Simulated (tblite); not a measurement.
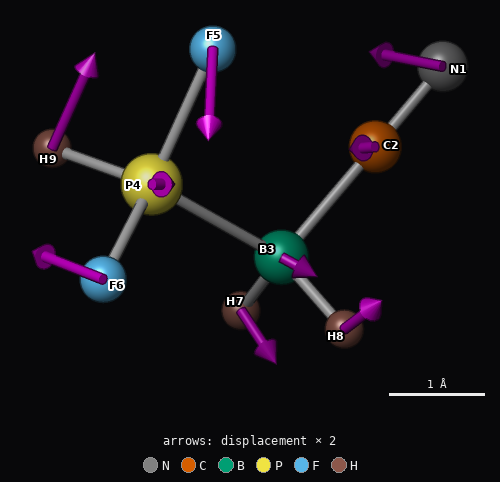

A relaxation of CH3BF2NP. The starting structure is drawn; purple arrows show the displacements, magnified 2 times. The two geometries are superimposed by the best rigid fit.

A ball-and-stick model, seen at a tilt.

These are results of tblite 0.8.0, GFN2-xTB geometry optimisation, gas phase, not measurements. 

**What did the optimiser do to the structure, and how much energy did it gain?**

After 76 geometry steps the energy has fallen by 1.098 eV. F5 moves most after the best rigid fit: 0.64 Å. Largest moves by element: F 0.64 Å, H 0.60 Å, N 0.54 Å, C 0.23 Å, B 0.22 Å, P 0.20 Å. Among the contacts that change: P4–F5 1.675 → 1.587 Å, P4–F6 1.646 → 1.599 Å, P4–H9 1.424 → 1.389 Å, C2–B3 1.581 → 1.551 Å. Among the angles between lasting bonds that change: B3–P4–H9 106.7° → 130.3°, F6–P4–H9 112.8° → 96.3°, F5–P4–F6 111.8° → 95.4°. Groups turn about B3–P4 by about 35°. The run took 0.3 s on 1 thread of Arm Neoverse V1 (shared host).
